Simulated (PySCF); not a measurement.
C5H9ClOSi2

The calculation's input:

```
{"job": {"kind": "nmr", "xc": "PBE0", "basis": "pcSseg-1"}, "charge": 0, "multiplicity": 1}
C      3.184609    -0.223006     0.344393
C      1.739442    -0.227687     0.752182
O      1.359182    -0.679290     1.809055
Si     0.419492     0.517738    -0.448203
Cl     1.418346     1.496623    -1.944884
C     -0.589992    -0.915915    -1.152373
C     -1.866036    -1.009770    -0.790518
C     -2.552868    -0.060763     0.140268
Si    -1.414312     1.401042     0.646755
H      3.501769     0.806426     0.188978
H      3.290166    -0.744136    -0.605084
H      3.808311    -0.693893     1.100932
H     -0.171659    -1.652205    -1.825229
H     -2.485793    -1.817747    -1.165658
H     -3.480332     0.276637    -0.328260
H     -2.862303    -0.623143     1.024412
H     -1.329326     1.497575     2.103895
H     -1.977456     2.657830     0.137681
```

Command:

```sh
OMP_NUM_THREADS=1 python probes_run.py task.json out
```

Geometry: GFN2-xTB.

The calculation used PBE0/pcSseg-1, SCF density, gas phase, non-relativistic in PySCF.

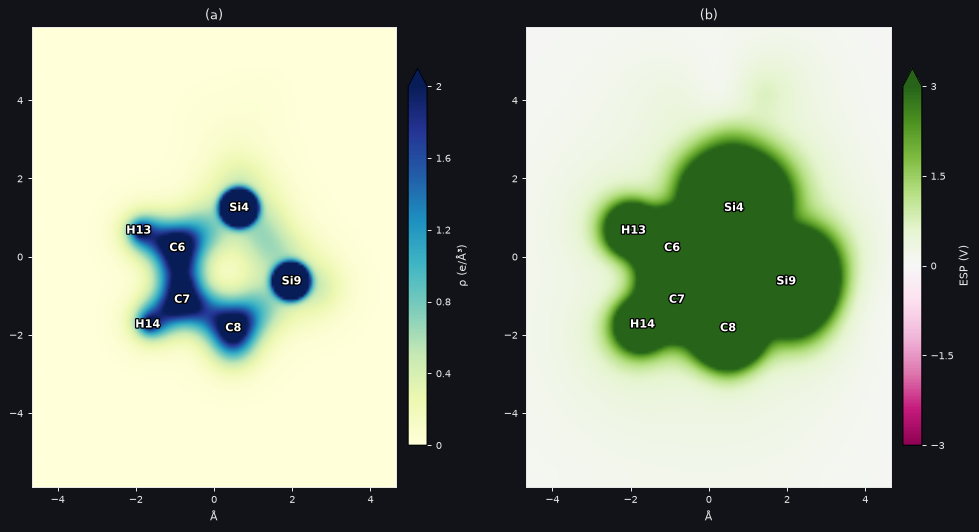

Figure 1. (a) electron density; (b) molecular electrostatic potential on the plane of atoms Si4, C6 and H13.

> Describe what can be read from this map.

- The section cuts through Si, C and H sites.
- C–C (1.33 Å): the density is about 2.3 e/Å³ at the midpoint.
- C–Si (1.89 Å): ρ at the midpoint is about 0.93 e/Å³.
- Si–Si (2.31 Å): the density is about 0.66 e/Å³ at the midpoint.
- C–H (1.08 Å): the density is about 2 e/Å³ at the midpoint.
- C–C (1.50 Å): ρ at the midpoint is about 1.7 e/Å³.
- The potential has no marked negative region in this plane.

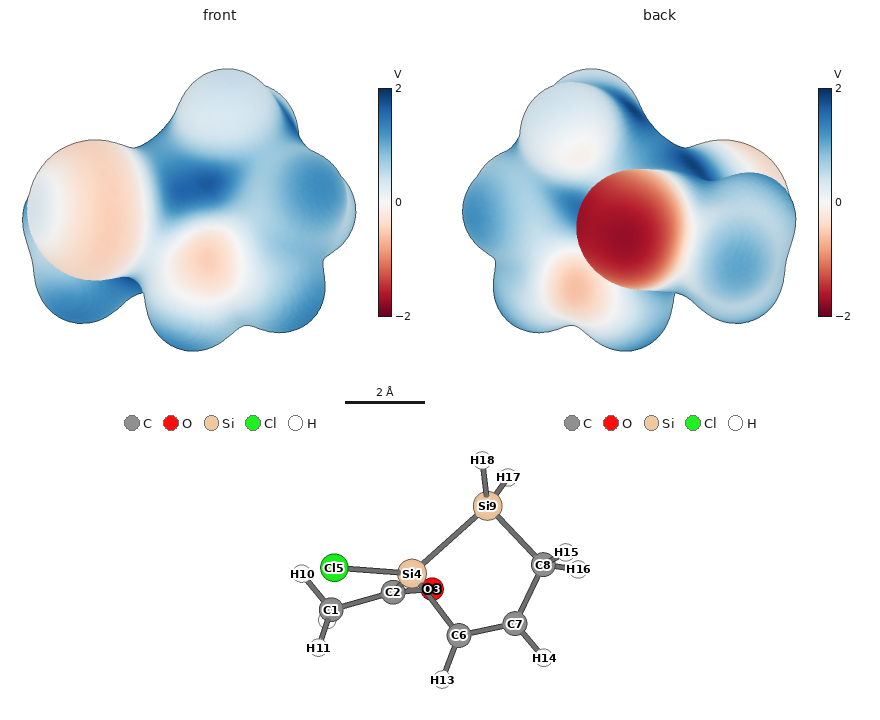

Figure 2. The electrostatic potential painted on the density surface at 0.004 e/bohr³, seen from the front and from behind; the colour scale runs from red (negative) to blue (positive). The bare structure is drawn below in the same view.

> Where is the surface potential most negative and most positive?

The most negative region (about −1.7 V, or −39 kcal/mol for a unit charge) lies over O3, the most positive (about +1.8 V, or +42 kcal/mol for a unit charge) over Si4 and Si9. O3 is a likely acceptor of a hydrogen bond.

Timing: the PBE0/pcSseg-1 NMR shielding run behind this (18 atoms in its input) took 1.8 min of wall time on one thread of Arm Neoverse N1, with a peak memory of 1.1 GiB. The host was shared with other jobs.
